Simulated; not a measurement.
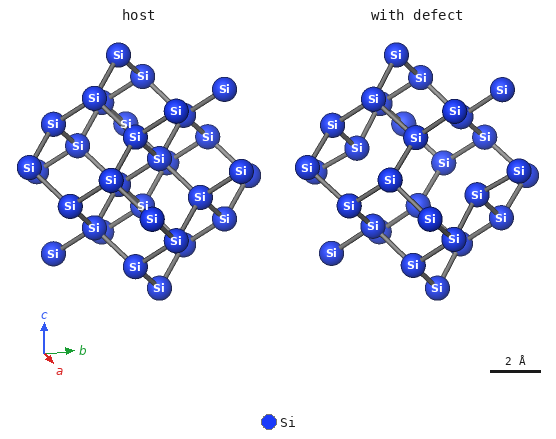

Left: perfect Si. Right: the same region with a pair of point defects, after relaxing the atoms in a supercell of 64 sites. Style: ball-and-stick. Shown: the atoms within 5.0 Å of one point, slightly off an axis.

Computed with DFT, PBEsol, PAW, plane waves. Settings: plane-wave cutoff 420 eV; k-point mesh 1 × 1 × 1; no spin polarisation. Fermi-Dirac smearing of 0.01 eV. The axes drawn are those of the host's conventional cell.

> Which defect is it?

Two silicon atoms are taken out (a divacancy), the two sites 2.4 Å apart.

The charge state of the cell is 0.

> How does the lattice respond?

One site: around the empty Si site the host had 4 Si at 2.35 Å; after relaxation the nearest atoms are 3 Si at 2.23 to 2.25 Å. The other site: around the empty Si site the host had 4 Si at 2.35 Å; after relaxation the nearest atoms are 3 Si at 2.24 to 2.25 Å. Of the host's atoms, a silicon atom moves furthest from its site, by 0.13 Å.
